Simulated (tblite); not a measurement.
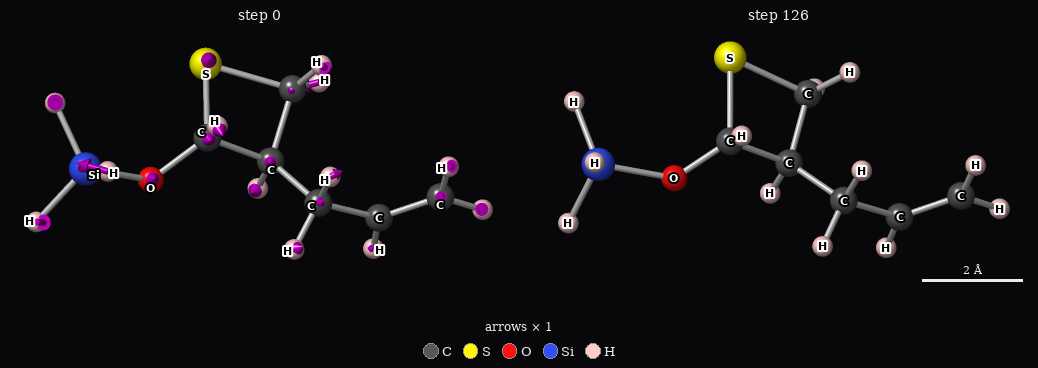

The structure of C$_{6}$H$_{12}$OSSi before (left) and after (right) a relaxation, at one scale. The purple arrows give the displacements, at their true length.

The picture is a ball-and-stick view, seen at a tilt.

All numbers below come from GFN2-xTB geometry optimisation, gas phase in tblite. 

### Describe what moved and what it gained.

Over 126 geometry steps the energy falls by 42.6 kJ/mol. The largest move after the best rigid fit is that of an H atom, 0.69 Å. By element the largest moves are H 0.69 Å, S 0.66 Å, C 0.34 Å, O 0.32 Å, Si 0.25 Å. Among the contacts that change: C–O 1.429 → 1.358 Å, C–C 1.352 → 1.319 Å, C–C 1.567 → 1.535 Å, O–Si 1.662 → 1.632 Å. Bond angles that change, for instance: O–Si–H 110.1° → 97.6°, C–O–Si 118.9° → 130.1°, S–C–H 113.1° → 107.8°. Among other motions, torsion angles change about C–O by about 25°.

The GFN2-xTB geometry optimisation behind this (21 atoms in its input) needed 1.3 s (wall time) on one thread of Arm Neoverse V1, with a peak memory of 0.18 GiB. The host was shared with other jobs, which can slow a run.
